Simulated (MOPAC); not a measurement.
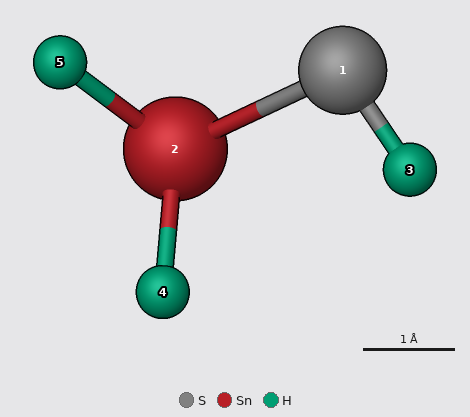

Figure 1. The structure (ball-and-stick view, seen at a tilt; atoms are numbered from 1 in the order of the input). Sticks mark near contacts.

**Run report: SnH3S, energy and gradient calculation**

The run: energy and gradient calculation of SnH3S, multiplicity 2, SMILES [SH][SnH2]. Method and program: AM1, unrestricted, COSMO solvent (MOPAC 23.2.5).

The geometry comes from this level: GFN2-xTB.

### The program's output
```
MOPAC v23.2.5
AM1 CALCULATION RESULTS

 *  AM1        - The AM1 Hamiltonian to be used
 *  DOUBLET    - SPIN STATE DEFINED AS A DOUBLET
 *  UHF        - UNRESTRICTED HARTREE-FOCK CALCULATION
 *  EPS=20     - USE COSMO IMPLICIT SOLVATION MODEL
 *  1SCF       - DO 1 SCF AND THEN STOP
 *  THREADS=1  - MULTI-THREADING NOT USED
 *  AUX        - OUTPUT AUXILIARY INFORMATION
 *  GRADIENTS  - ALL GRADIENTS TO BE PRINTED
 *  DISP       - PRINT DISPERSION AND HYDROGEN BOND ENERGIES
AM1 GRADIENTS UHF DOUBLET 1SCF EPS=20 DISP AUX(PRECISION=6) T=10M THREADS=1
 H3SSn gradient
 [SH][SnH2]
   ATOM   CHEMICAL          X               Y               Z
  NUMBER   SYMBOL      (ANGSTROMS)     (ANGSTROMS)     (ANGSTROMS)

     1       S          0.90156000  *  -0.78252000  *   1.05216000  *
     2      Sn          0.13090000  *   0.27428000  *  -1.04250000  *
     3       H         -0.01841000  *  -1.73648000  *   1.09473000  *
     4       H         -1.62918000  *   0.30205000  *  -0.56548000  *
     5       H          0.61513000  *   1.94267000  *  -0.53891000  *

          CARTESIAN COORDINATES

    NO.       ATOM           X           Y           Z

     1         S          0.9016     -0.7825      1.0522
     2        Sn          0.1309      0.2743     -1.0425
     3         H         -0.0184     -1.7365      1.0947
     4         H         -1.6292      0.3021     -0.5655
     5         H          0.6151      1.9427     -0.5389

           Empirical Formula: H3 S Sn  =     5 atoms

      MOLECULAR POINT GROUP   :   C1

 DOUBLET STATE CALCULATION

          UHF CALCULATION, NO. OF ALPHA ELECTRONS =    7
                           NO. OF BETA  ELECTRONS =    6

 -------------------------------------------------------------------------------
 AM1 GRADIENTS UHF DOUBLET 1SCF EPS=20 DISP AUX(PRECISION=6) T=10M THREADS=1
 H3SSn gradient
 [SH][SnH2]

     1SCF WAS SPECIFIED, SO BFGS WAS NOT USED
     SCF FIELD WAS ACHIEVED

                              AM1 CALCULATION

          FINAL HEAT OF FORMATION =         35.11786 KCAL/MOL =     146.93313 KJ/MOL

          TOTAL ENERGY            =      -6924.14145 KCAL/MOL = ELECTRONIC ENERGY + CORE-CORE REPULSION + SOLVATION ENERGY
          ENERGY OF ATOMS         =       6959.25931 KCAL/MOL
                              SUM =         35.11786 KCAL/MOL
          DISPERSION ENERGY       =          0.00000 KCAL/MOL
                              SUM =         35.11786 KCAL/MOL = FINAL HEAT OF FORMATION

          VAN DER WAALS AREA      =        110.10 SQUARE ANGSTROMS

          TOTAL ENERGY            =       -300.25919 EV
          ELECTRONIC ENERGY       =       -197.89161 EV
          CORE-CORE REPULSION     =       -102.36758 EV

          DIELECTRIC ENERGY       =         -0.89581 EV
          COSMO AREA              =        110.10 SQUARE ANGSTROMS
          COSMO VOLUME            =        100.10 CUBIC ANGSTROMS

          GRADIENT NORM           =         71.56036          =       32.00277 PER ATOM
          IONIZATION POTENTIAL    =          8.012124 EV
          ALPHA SOMO LUMO (EV)    =         -8.012  0.142
          BETA  SOMO LUMO (EV)    =         -9.386 -1.961
          NO. OF ALPHA ELECTRONS  =          7
          NO. OF BETA  ELECTRONS  =          6
          MOLECULAR WEIGHT        =        153.7737         POINT GROUP:  C1

          MOLECULAR DIMENSIONS (Angstroms)

            Atom       Atom       Distance
            H     5    H     3     4.07508
            H     4    S     1     2.94523
           Sn     2    S     1     1.02226

          SCF CALCULATIONS        =          2

          WALL-CLOCK TIME         =      0.016 SECONDS
          COMPUTATION TIME        =      0.015 SECONDS

          LARGEST ATOMIC GRADIENTS

          Atom     Label                     Cartesian Gradients           Cartesian Coordinates       |Gradient|
                                           X          Y          Z        X          Y          Z

             2      Sn                  33.251    -42.589    -13.627    0.13090    0.27428   -1.04250     55.724
             4       H                 -23.713      6.006     15.484   -1.62918    0.30205   -0.56548     28.951
             5       H                   0.107     22.103     14.371    0.61513    1.94267   -0.53891     26.364
             1       S                 -12.500      9.725    -14.000    0.90156   -0.78252    1.05216     21.139
             3       H                   2.855      4.755     -2.228   -0.01841   -1.73648    1.09473      5.977

       FINAL  POINT  AND  DERIVATIVES

   PARAMETER     ATOM    TYPE            VALUE        GRADIENT
      1          1  S    CARTESIAN X     0.901560    -12.500163  KCAL/ANGSTROM
      2          1  S    CARTESIAN Y    -0.782520      9.725289  KCAL/ANGSTROM
      3          1  S    CARTESIAN Z     1.052160    -14.000225  KCAL/ANGSTROM
      4          2 Sn    CARTESIAN X     0.130900     33.251030  KCAL/ANGSTROM
      5          2 Sn    CARTESIAN Y     0.274280    -42.588717  KCAL/ANGSTROM
      6          2 Sn    CARTESIAN Z    -1.042500    -13.626631  KCAL/ANGSTROM
      7          3  H    CARTESIAN X    -0.018410      2.855355  KCAL/ANGSTROM
      8          3  H    CARTESIAN Y    -1.736480      4.755044  KCAL/ANGSTROM
      9          3  H    CARTESIAN Z     1.094730     -2.228486  KCAL/ANGSTROM
     10          4  H    CARTESIAN X    -1.629180    -23.713002  KCAL/ANGSTROM
     11          4  H    CARTESIAN Y     0.302050      6.005881  KCAL/ANGSTROM
     12          4  H    CARTESIAN Z    -0.565480     15.484050  KCAL/ANGSTROM
     13          5  H    CARTESIAN X     0.615130      0.106779  KCAL/ANGSTROM
     14          5  H    CARTESIAN Y     1.942670     22.102502  KCAL/ANGSTROM
     15          5  H    CARTESIAN Z    -0.538910     14.371293  KCAL/ANGSTROM

   ATOM   CHEMICAL          X               Y               Z
  NUMBER   SYMBOL      (ANGSTROMS)     (ANGSTROMS)     (ANGSTROMS)

     1       S          0.90156000  *  -0.78252000  *   1.05216000  *
     2      Sn          0.13090000  *   0.27428000  *  -1.04250000  *
     3       H         -0.01841000  *  -1.73648000  *   1.09473000  *
     4       H         -1.62918000  *   0.30205000  *  -0.56548000  *
     5       H          0.61513000  *   1.94267000  *  -0.53891000  *

                             CARTESIAN COORDINATES

   1    S        0.901560000    -0.782520000     1.052160000
   2   Sn        0.130900000     0.274280000    -1.042500000
   3    H       -0.018410000    -1.736480000     1.094730000
   4    H       -1.629180000     0.302050000    -0.565480000
   5    H        0.615130000     1.942670000    -0.538910000

           Empirical Formula: H3 S Sn  =     5 atoms

      MOLECULAR POINT GROUP   :   C1

          ALPHA EIGENVALUES
 -18.80871 -15.83280 -13.21232 -10.80021 -10.61393  -9.78088  -8.01212   0.14196
   2.11845   2.46158   2.75163

           BETA EIGENVALUES
 -18.55452 -15.04954 -12.90950 -10.15477  -9.64137  -9.38620  -1.96096   1.09121
   2.40925   3.88723   4.39937

              NET ATOMIC CHARGES AND DIPOLE CONTRIBUTIONS

  ATOM NO.   TYPE          CHARGE      No. of ELECS.   s-Pop       p-Pop
    1          S          -0.771563        6.7716     1.90728     4.86429
    2         Sn           1.396857        2.6031     1.58831     1.01483
    3          H           0.163747        0.8363     0.83625
    4          H          -0.398847        1.3988     1.39885
    5          H          -0.390195        1.3902     1.39019
 DIPOLE           X         Y         Z       TOTAL
 POINT-CHG.    -0.509    -0.845    -7.939     8.001
 HYBRID        -1.165    -0.098     0.553     1.293
 SUM           -1.674    -0.943    -7.386     7.632

          ATOMIC ORBITAL ELECTRON POPULATIONS

     Atom    s        px        py        pz
    1  S   1.90728   1.56913   1.55752   1.73764
    2 Sn   1.58831   0.39640   0.37521   0.24322
    3  H   0.83625
    4  H   1.39885
    5  H   1.39019

                    (SZ)    =    0.500000
                    (S**2)  =    0.765197

          ATOMIC ORBITAL SPIN POPULATIONS

    Atom   Total    s     px     py     pz
         Atomic
    1  S  0.1081  0.003 -0.016  0.007  0.113
    2 Sn  0.4241  0.309 -0.019  0.024  0.110
    3  H -0.0116 -0.012
    4  H  0.2398  0.240
    5  H  0.2396  0.240

 *                    *
 * JOB ENDED NORMALLY *
 *                    *

 TOTAL JOB TIME:             0.02 SECONDS

 == MOPAC DONE ==
```

The run was set up as follows.

### Input (input.mop)
```
AM1 GRADIENTS UHF DOUBLET 1SCF EPS=20 DISP AUX(PRECISION=6) T=10M THREADS=1
H3SSn gradient
[SH][SnH2]
S 0.901560 1 -0.782520 1 1.052160 1
Sn 0.130900 1 0.274280 1 -1.042500 1
H -0.018410 1 -1.736480 1 1.094730 1
H -1.629180 1 0.302050 1 -0.565480 1
H 0.615130 1 1.942670 1 -0.538910 1
```

Run as:
```bash
mopac input.mop
```

### Summary

- outcome: converged
- total energy: −11.034322 hartree
- dispersion energy: 0.000000 hartree
- heat of formation: 35.12 kcal/mol
- basis functions: 11
- largest force: 2.416 eV/Å
- ⟨S²⟩: 0.765
- dipole moment: 7.63 D
- hardware: 1 thread of Arm Neoverse N1, 98 GiB of memory available, shared host
- peak memory: 0.071 GiB

### Remarks

MOPAC's energies along a path are heats of formation.
